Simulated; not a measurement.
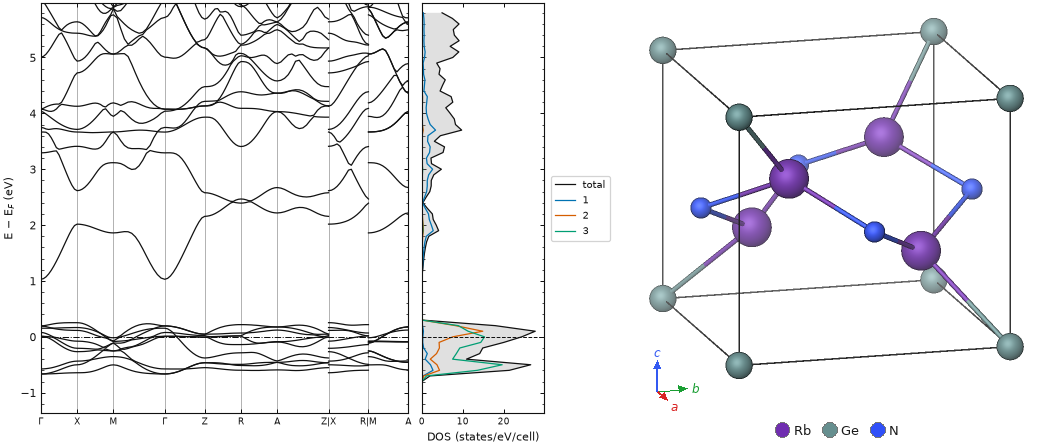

Band structure and density of states, beside the structure. Energies are counted from the Fermi level. The partial curves are projected on Löwdin-orthogonalised atomic shells; they sum to less than the total at higher energies, where shells without a projector contribute.

The material is Rb4GeN2, space group P-42m (No. 111), 7 atoms in the cell.

Level of theory: DFT PBE, scalar-relativistic, plane waves, PAW, no spin polarisation, 6×6×6 k mesh, 420 eV cutoff.

Assign each number in the legend. The candidates: Ge 4p, N 2p, Rb 5s.

Answer. 1 is Rb 5s; 2 is Ge 4p; 3 is N 2p.

Metal, semiconductor or insulator?

Answer. A metal: bands cross the Fermi level along this path.

The structure is an invented one, so it need not be a known or stable phase. The run has no spin polarisation, and a density of states this high at the Fermi level may favour a magnetic state.

Run time: the PBE single point behind this (7 atoms in its input) needed 5.9 min on one thread of Arm Neoverse V1, with a peak memory of 1.3 GiB. The host was shared with other jobs. The program was a development build.
